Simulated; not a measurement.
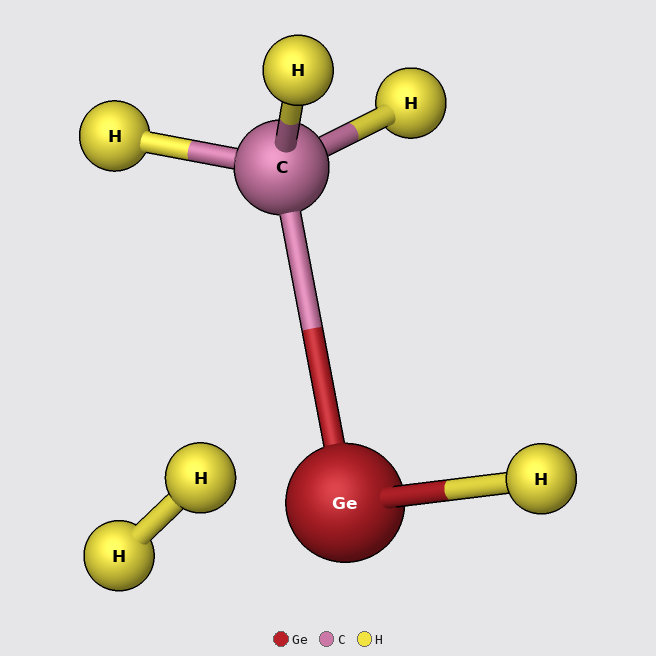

Sticks follow a distance rule. Harmonic vibrations computed with RKS PBE0-D4/def2-TZVP at a stationary point of the same level.

> Is this a minimum or a saddle point?

A minimum: no imaginary frequency, and the lowest mode lies at 129 cm⁻¹.

> How many vibrational modes are there, and where do they lie?

18 modes: 129, 311, 371, 453, 541, 603, 632, 695, 871, 965, 1235, 1440, 1454, 1907, 3037, 3120, 3162, 3898 cm⁻¹.

Time and hardware: the PBE0-D4/def2-TZVP vibrational analysis behind this (8 atoms in its input) took 45 s on 2 threads of Arm Neoverse V2. The host was shared with other jobs. The program was a development build.
